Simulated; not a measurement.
## Single-point calculation, with input and output: InAs

InAs (8 atoms in the cell), computed with DFT, PBE, plane waves, PAW.

The structure was built on a prototype by a generator; it need not be a known phase. The run did not end well.

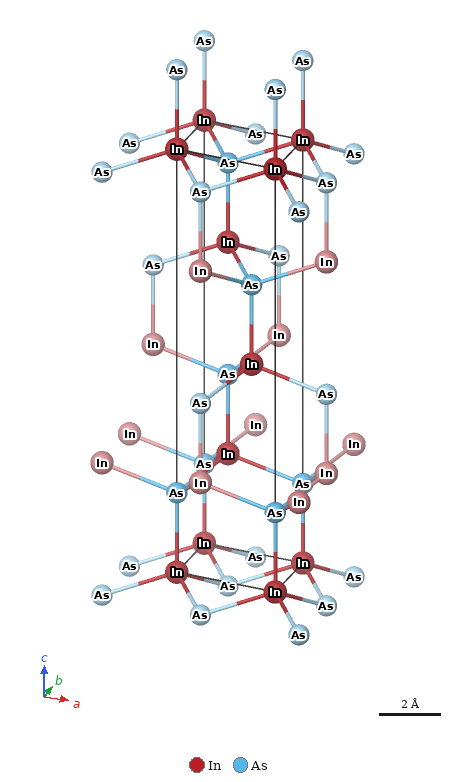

*The structure as given in the input (ball-and-stick view of the cell of the calculation, seen slightly off an axis; neighbours outside the cell are drawn fainter).*

Near neighbours in the crystal (not all of them lie inside the picture): In has 4 As at 2.68 to 2.69 Å; As has 4 In at 2.68 to 2.69 Å.

**Input file**
```yaml
crystal:
  lattice:
    - [4.369661277, 0.0, 0.0]
    - [-2.1848306385, 3.7842376718, 0.0]
    - [0.0, 0.0, 14.3149756682]
  atoms:
    - { symbol: In, position: [0.0, 0.0, -5.80747e-05] }
    - { symbol: As, position: [0.0, 0.0, 0.1877490518] }
    - { symbol: In, position: [0.3333333333, 0.6666666667, 0.2501602652] }
    - { symbol: As, position: [0.3333333333, 0.6666666667, 0.4371487578] }
    - { symbol: In, position: [0.6666666667, 0.3333333333, 0.4999419253] }
    - { symbol: As, position: [0.6666666667, 0.3333333333, 0.6877490518] }
    - { symbol: In, position: [0.3333333333, 0.6666666667, 0.7501602652] }
    - { symbol: As, position: [0.3333333333, 0.6666666667, 0.9371487578] }
basis:
  ecutwfc: 420
kpoints:
  mp_grid: { grid: [12, 12, 3] }
hamiltonian:
  xc: pbe
scf:
  occupations: { method: gaussian, width: 0.1 }
  mixing: { algorithm: anderson, beta: 0.005, ndim: 1 }
  max_iter: 60
output:
  forces: true
  eigenvalues: true
  stress: true
```

Machine: 1 thread of Arm Neoverse N1, 54 GiB of memory available, shared host.

Run as:
```bash
dft run input.yaml --threads 1 --pin off --max-ram 2560MiB --backend cpu --events-out ev --progress --plain --runs-dir out
```

**Output**
```
Engine: dft, aarch64-unknown-linux-gnu
Pseudopotentials: kind: paw
Pseudopotential: In, paw, valence charge 13, recommended cutoff 420 eV (normal), In.paw
Pseudopotential: As, paw, valence charge 15, recommended cutoff 420 eV (normal), As.paw
Functional definition: PBE
  parameter kappa = 0.804
  parameter beta = 0.06672455060314922
  exchange = pbe_x(kappa = kappa, mu = beta*pi^2/3)
  correlation = pbe_c(beta = beta)
Crystal: 8 atoms, lattice volume = 236.710 Å³
Basis set: ecut = 420 eV, 4673 PW (Γ), exchange–correlation on 60×60×192 points (8 copies of the dense FFT grid, shifted against one another)
Bands: 68, of which v1, the nominal top of the filled ones, is band 56 counted from 1 (55 counted from 0)
Symmetry: 12 space group operations
Space group: P63mc (ITA 186), of the structure as read, at distance tolerance 6.2e-5 Å
k-points: 38 of 432 (time reversal used)
Non-local potential: In, projectors of the file, l = 0: 2, l = 1: 2, l = 2: 2, l = 3: 2
Non-local potential: As, projectors of the file, l = 0: 2, l = 1: 2, l = 2: 3, l = 3: 1
PAW form: soft (Blöchl's): semilocal exchange-correlation on the pseudo side does not see the compensation charge
PAW one-centre angular grid: In, 590 points (default); XC on 64 Gauss nodes
PAW one-centre angular grid: As, 590 points (default); XC on 64 Gauss nodes
Initial density: superposition of atomic densities (neutral atoms: chi_scale 0, normalization atom), corrected by the library's trained network
Initial wavefunctions: pseudopotential atomic-orbital guess
Functional: x = pbe(κ = 0.804, μ = 0.2195149727645171), c = pbe(β = 0.06672455060314922)
SCF iter   1: F=—  HF=-41817.855350 eV  |F-HF|=—  |Δ(HF+E_count)|=         —  Δρ=2.38e-3  dr2=3.04e-2  ethr=1.77e-3  ⟨swp⟩=6.2  Hψ=9585  notcnv=0  defer=3
preconditioner: auto → Resta (q_TF=auto, 2.408 Å⁻¹)  ε∞=3.2  [insulator: Δε(μ)=0.626 eV  Ē_g=13.747 eV  σ=0.100 eV  W_gap=0.77  n_scr=52 (ndim 1)  ℏωp=20.5 eV  f_vac=0.120  D(μ)=0.12/eV (n_scr^D=0)  ε∞_Penn≈3.2]
SCF iter   2: F=—  HF=-41817.849372 eV  |F-HF|=—  |Δ(HF+E_count)|=   5.98e-3  Δρ=2.28e-3  dr2=2.84e-2  ethr=2.71e-5  ⟨swp⟩=1.1  Hψ=3078  notcnv=0  defer=5
SCF iter   3: F=—  HF=-41817.849252 eV  |F-HF|=—  |Δ(HF+E_count)|=   1.21e-4  Δρ=2.27e-3  dr2=2.80e-2  ethr=2.54e-5  ⟨swp⟩=1.0  Hψ=2355  notcnv=0
automatic band count: iteration 3 solves 65 bands in place of 68: the levels show a gap, and the empty bands left out lie too high to hold charge; the band table lists the bands solved (type scf.n_extra_bands for more)
SCF iter   4: F=—  HF=-41817.849144 eV  |F-HF|=—  |Δ(HF+E_count)|=   1.07e-4  Δρ=2.26e-3  dr2=2.76e-2  ethr=2.50e-5  ⟨swp⟩=1.0  Hψ=2355  notcnv=0
SCF iter   5: F=—  HF=-41817.849037 eV  |F-HF|=—  |Δ(HF+E_count)|=   1.07e-4  Δρ=2.24e-3  dr2=2.73e-2  ethr=2.47e-5  ⟨swp⟩=1.0  Hψ=2355  notcnv=0
SCF iter   6: F=—  HF=-41817.848933 eV  |F-HF|=—  |Δ(HF+E_count)|=   1.04e-4  Δρ=2.23e-3  dr2=2.70e-2  ethr=2.44e-5  ⟨swp⟩=1.0  Hψ=2355  notcnv=0
SCF iter   7: F=—  HF=-41817.848833 eV  |F-HF|=—  |Δ(HF+E_count)|=   9.98e-5  Δρ=2.21e-3  dr2=2.66e-2  ethr=2.41e-5  ⟨swp⟩=1.0  Hψ=2355  notcnv=0
SCF iter   8: F=—  HF=-41817.848729 eV  |F-HF|=—  |Δ(HF+E_count)|=   1.04e-4  Δρ=2.20e-3  dr2=2.63e-2  ethr=2.38e-5  ⟨swp⟩=1.0  Hψ=2355  notcnv=0
SCF iter   9: F=—  HF=-41817.848631 eV  |F-HF|=—  |Δ(HF+E_count)|=   9.84e-5  Δρ=2.19e-3  dr2=2.60e-2  ethr=2.35e-5  ⟨swp⟩=1.0  Hψ=2355  notcnv=0
SCF iter  10: F=—  HF=-41817.848529 eV  |F-HF|=—  |Δ(HF+E_count)|=   1.02e-4  Δρ=2.17e-3  dr2=2.57e-2  ethr=2.32e-5  ⟨swp⟩=1.0  Hψ=2355  notcnv=0
SCF iter  11: F=—  HF=-41817.848432 eV  |F-HF|=—  |Δ(HF+E_count)|=   9.67e-5  Δρ=2.16e-3  dr2=2.53e-2  ethr=2.29e-5  ⟨swp⟩=1.0  Hψ=2355  notcnv=0
SCF iter  12: F=—  HF=-41817.848337 eV  |F-HF|=—  |Δ(HF+E_count)|=   9.45e-5  Δρ=2.15e-3  dr2=2.50e-2  ethr=2.26e-5  ⟨swp⟩=1.0  Hψ=2355  notcnv=0
SCF iter  13: F=—  HF=-41817.848244 eV  |F-HF|=—  |Δ(HF+E_count)|=   9.30e-5  Δρ=2.13e-3  dr2=2.47e-2  ethr=2.23e-5  ⟨swp⟩=1.0  Hψ=2355  notcnv=0
SCF iter  14: F=—  HF=-41817.848152 eV  |F-HF|=—  |Δ(HF+E_count)|=   9.27e-5  Δρ=2.12e-3  dr2=2.44e-2  ethr=2.21e-5  ⟨swp⟩=1.0  Hψ=2355  notcnv=0
SCF iter  15: F=—  HF=-41817.848062 eV  |F-HF|=—  |Δ(HF+E_count)|=   9.02e-5  Δρ=2.11e-3  dr2=2.41e-2  ethr=2.18e-5  ⟨swp⟩=1.0  Hψ=2355  notcnv=0
SCF iter  16: F=—  HF=-41817.847974 eV  |F-HF|=—  |Δ(HF+E_count)|=   8.80e-5  Δρ=2.09e-3  dr2=2.38e-2  ethr=2.15e-5  ⟨swp⟩=1.0  Hψ=2355  notcnv=0
SCF iter  17: F=—  HF=-41817.847885 eV  |F-HF|=—  |Δ(HF+E_count)|=   8.89e-5  Δρ=2.08e-3  dr2=2.35e-2  ethr=2.13e-5  ⟨swp⟩=1.0  Hψ=2355  notcnv=0
SCF iter  18: F=—  HF=-41817.847796 eV  |F-HF|=—  |Δ(HF+E_count)|=   8.86e-5  Δρ=2.07e-3  dr2=2.32e-2  ethr=2.10e-5  ⟨swp⟩=1.0  Hψ=2355  notcnv=0
SCF iter  19: F=—  HF=-41817.847713 eV  |F-HF|=—  |Δ(HF+E_count)|=   8.32e-5  Δρ=2.05e-3  dr2=2.30e-2  ethr=2.08e-5  ⟨swp⟩=1.0  Hψ=2355  notcnv=0
SCF iter  20: F=—  HF=-41817.847628 eV  |F-HF|=—  |Δ(HF+E_count)|=   8.45e-5  Δρ=2.04e-3  dr2=2.27e-2  ethr=2.05e-5  ⟨swp⟩=1.0  Hψ=2355  notcnv=0
SCF iter  21: F=—  HF=-41817.847543 eV  |F-HF|=—  |Δ(HF+E_count)|=   8.57e-5  Δρ=2.03e-3  dr2=2.24e-2  ethr=2.03e-5  ⟨swp⟩=1.0  Hψ=2355  notcnv=0
SCF iter  22: F=—  HF=-41817.847460 eV  |F-HF|=—  |Δ(HF+E_count)|=   8.29e-5  Δρ=2.02e-3  dr2=2.21e-2  ethr=2.00e-5  ⟨swp⟩=1.0  Hψ=2355  notcnv=0
SCF iter  23: F=—  HF=-41817.847381 eV  |F-HF|=—  |Δ(HF+E_count)|=   7.87e-5  Δρ=2.00e-3  dr2=2.19e-2  ethr=1.98e-5  ⟨swp⟩=1.0  Hψ=2355  notcnv=0
SCF iter  24: F=—  HF=-41817.847303 eV  |F-HF|=—  |Δ(HF+E_count)|=   7.76e-5  Δρ=1.99e-3  dr2=2.16e-2  ethr=1.95e-5  ⟨swp⟩=1.0  Hψ=2355  notcnv=0
SCF iter  25: F=—  HF=-41817.847221 eV  |F-HF|=—  |Δ(HF+E_count)|=   8.28e-5  Δρ=1.98e-3  dr2=2.13e-2  ethr=1.93e-5  ⟨swp⟩=1.0  Hψ=2355  notcnv=0
SCF iter  26: F=—  HF=-41817.847143 eV  |F-HF|=—  |Δ(HF+E_count)|=   7.72e-5  Δρ=1.97e-3  dr2=2.11e-2  ethr=1.91e-5  ⟨swp⟩=1.0  Hψ=2355  notcnv=0
SCF iter  27: F=—  HF=-41817.847069 eV  |F-HF|=—  |Δ(HF+E_count)|=   7.47e-5  Δρ=1.96e-3  dr2=2.08e-2  ethr=1.88e-5  ⟨swp⟩=1.0  Hψ=2355  notcnv=0
SCF iter  28: F=—  HF=-41817.846989 eV  |F-HF|=—  |Δ(HF+E_count)|=   8.00e-5  Δρ=1.94e-3  dr2=2.06e-2  ethr=1.86e-5  ⟨swp⟩=1.0  Hψ=2355  notcnv=0
SCF iter  29: F=—  HF=-41817.846914 eV  |F-HF|=—  |Δ(HF+E_count)|=   7.45e-5  Δρ=1.93e-3  dr2=2.03e-2  ethr=1.84e-5  ⟨swp⟩=1.0  Hψ=2355  notcnv=0
SCF iter  30: F=—  HF=-41817.846840 eV  |F-HF|=—  |Δ(HF+E_count)|=   7.38e-5  Δρ=1.92e-3  dr2=2.01e-2  ethr=1.82e-5  ⟨swp⟩=1.0  Hψ=2355  notcnv=0
SCF iter  31: F=—  HF=-41817.846880 eV  |F-HF|=—  |Δ(HF+E_count)|=   3.93e-5  Δρ=1.91e-3  dr2=1.98e-2  ethr=8.93e-7  ⟨swp⟩=7.6  Hψ=10836  notcnv=0
Mixer restart at iter 31: flushing history
automatic band count: iteration 31 solves 68 bands in place of 65: the mixing has stalled, and the SCF is to minimise its free energy, so it keeps every band
iteration 31: the SCF's residuals had fallen too slowly under its mixing. It goes on by minimising its free energy, and can end on another state than longer mixing would; under `scf.algorithm: density_mixing` no SCF does so, but by `scf.convergence.dm_fallback`
SCF iter  32: F=—  HF=-41817.844186 eV  |F-HF|=—  |Δ(HF+E_count)|=   2.69e-3  Δρ=9.51e-4  dr2=4.52e-3  ethr=8.93e-7  ⟨swp⟩=6.4  Hψ=15306  notcnv=0
SCF iter  33: F=—  HF=-41817.842446 eV  |F-HF|=—  |Δ(HF+E_count)|=   1.74e-3  Δρ=1.08e-4  dr2=1.55e-4  ethr=8.93e-7  ⟨swp⟩=5.1  Hψ=11846  notcnv=0
```

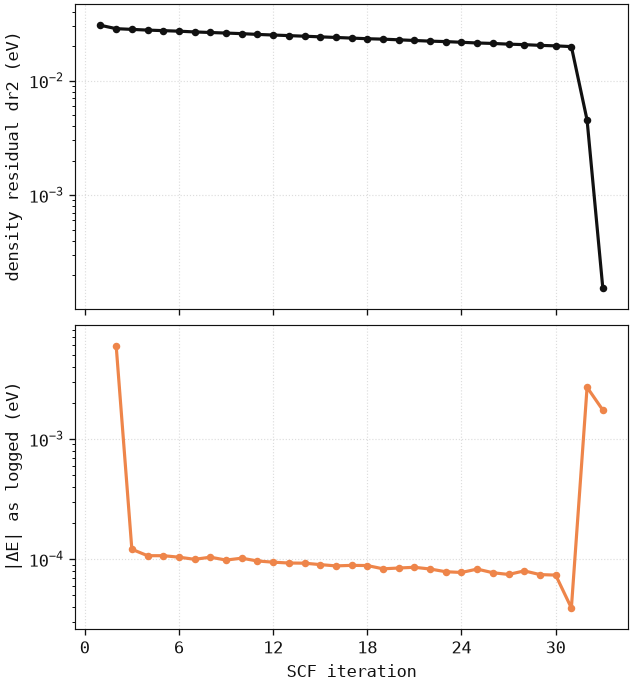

*Convergence of the self-consistent field: density residual dr2 and size of the energy change against the SCF iteration.*

The run ended after 33 iterations.

**What the run reported**

- outcome: stopped at the time limit
- space group (tolerance 0.01 Å): P6₃mc (186)
- wall time: 6.7 min
- peak memory: 1.4 GiB

The input was spoiled on purpose: mixing far too weak (`scf.mixing`). So small a step barely moves the density in each iteration. The run was cut off by its time limit, so the output is incomplete.
